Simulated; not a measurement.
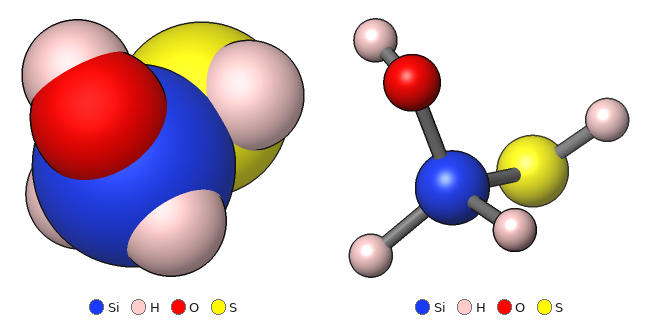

The same structure drawn twice, from different directions.

What does the picture show?

The molecule is H₄OSSi. The point group is C1. Coordination: 1 Si tetrahedral; 1 O bent; 1 S bent.

More results for the same structure follow; atom numbers are the same in all pictures, views and colours differ. Computed geometry: PBE0-D4/def2-TZVP optimisation.

**Electronic properties**

Method: RKS PBE0-D4/def2-TZVP.

Computed properties:

- dipole moment: 0.85 D
- harmonic zero-point energy: 107.9 kJ/mol
- dispersion correction: −10.6 kJ/mol

**Vibrations**

Harmonic vibrations computed with RKS PBE0-D4/def2-TZVP at a stationary point of the same level.

How many vibrational modes are there, and where do they lie?

15 modes: 195, 249, 316, 507, 523, 712, 792, 840, 912, 918, 953, 2229, 2266, 2707, 3912 cm⁻¹.

**Charges**

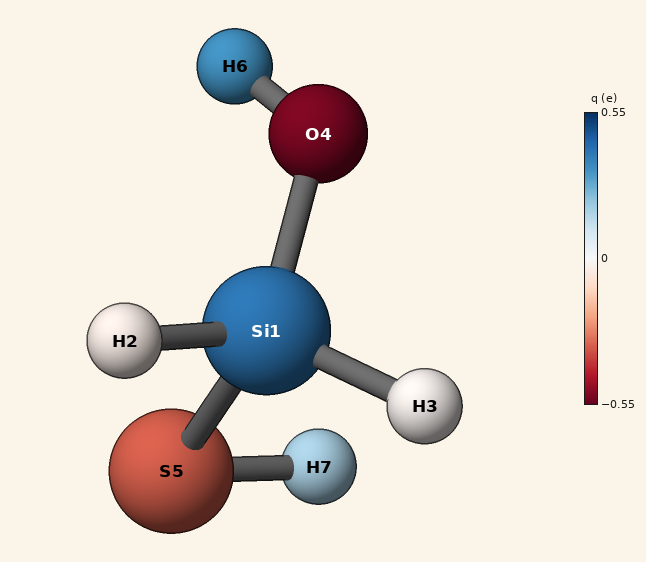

Atoms are coloured by their Mulliken charges. Level of theory: RKS PBE0-D4/def2-TZVP.

Which atom carries the highest charge (most positive or least negative)?

Si1 (0.40 e).

And the lowest?

O4 (−0.51 e).

List the Mulliken charges.

```tsv
atom	value (e)
Si1	0.40
H2	−0.04
H3	−0.02
O4	−0.51
S5	−0.33
H6	0.33
H7	0.17
```

Mulliken values depend strongly on the basis set and can even reverse the polarity of a bond.

Wall times with 7 atoms in the input: PBE0-D4/def2-TZVP relaxation, 23 s; PBE0-D4/def2-TZVP vibrational analysis, 68 s. They ran on 4 threads of Intel Xeon at 2.5 GHz. Launch command: `dft run in.yaml --threads 4 --pin off --events-out ev --progress --plain --max-ram 9574MiB`. This isn't a like-for-like benchmark. The hosts were shared, and the program was a development build.
